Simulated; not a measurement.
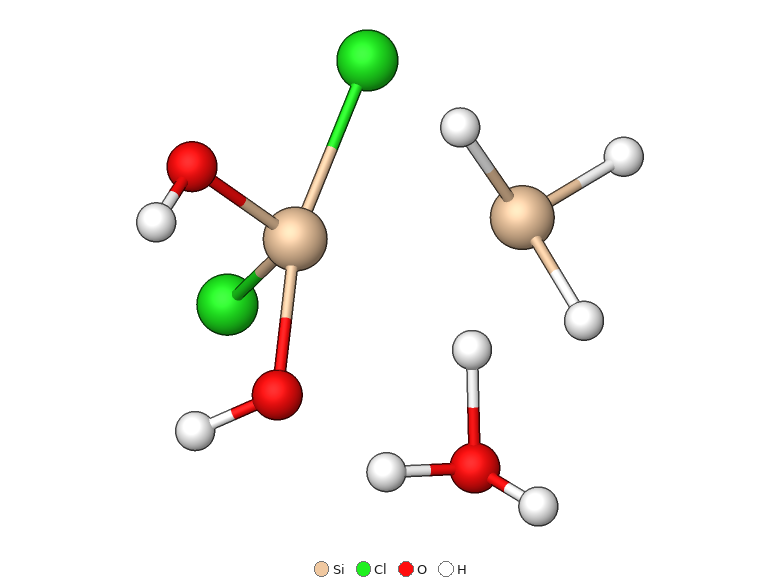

Sticks follow a distance rule. Harmonic vibrations computed with RKS PBE0-D4/def2-TZVP at a stationary point of the same level.

Minimum or transition state?

A first-order saddle point: one imaginary frequency, 1090i cm⁻¹.

How many vibrational modes are there, and where do they lie?

39 modes: 1090i, 56, 80, 140, 162, 211, 227, 228, 273, 310, 311, 322, 388, 407, 457, 466, 497, 524, 539, 570, 627, 649, 849, 894, 903, 924, 959, 963, 1022, 1280, 1549, 1592, 2137, 2249, 2275, 2760, 3828, 3832, 3897 cm⁻¹.

Timing: the PBE0-D4/def2-TZVP vibrational analysis behind this took 2.5 min of wall time on one NVIDIA H100 GPU, with 4 threads of AMD EPYC 7R13. Shared host and GPU; development build.
